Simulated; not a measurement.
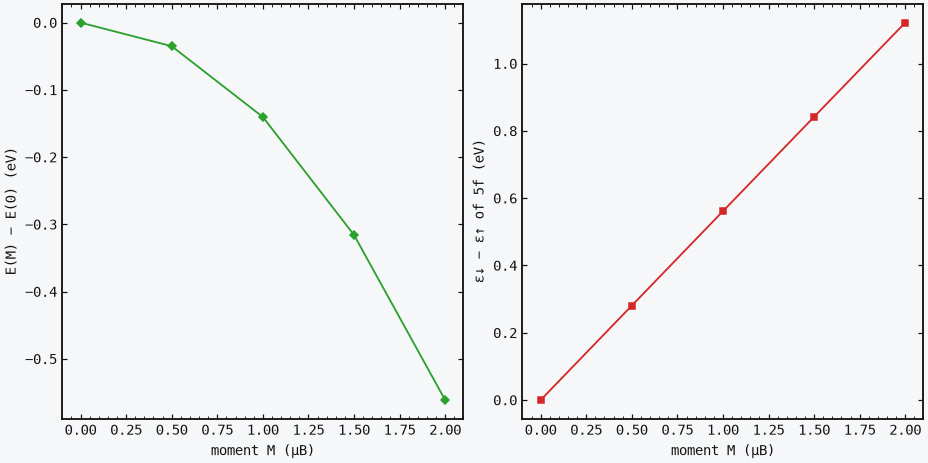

For Fm⁺ in [Rn] 5f12 7s1, the spin moment of the 5f shell is fixed at a series of values. All numbers are computed, not measured: scalar-relativistic Kohn-Sham, BLYP, spin-polarised, spherical densities, point nucleus (the in-house radial solver). The plot shows the energy and the exchange splitting.

> What is the spin-polarisation energy, and which exchange integral follows?

The energy falls with the moment, to −0.561 eV at M = 2 μB, the largest moment run, in line with Hund's first rule (at fractional spins the functional's fractional-spin error adds to the fall). A fit E = −I M²/4 gives an exchange integral I of about 0.56 eV, and the exchange splitting grows nearly in proportion to M, to 1.12 eV (0.56 eV per μB).

Time and hardware: 5 timed runs behind this took 0.32 to 0.37 s of wall time each (median 0.33 s), on one thread (processor not recorded).
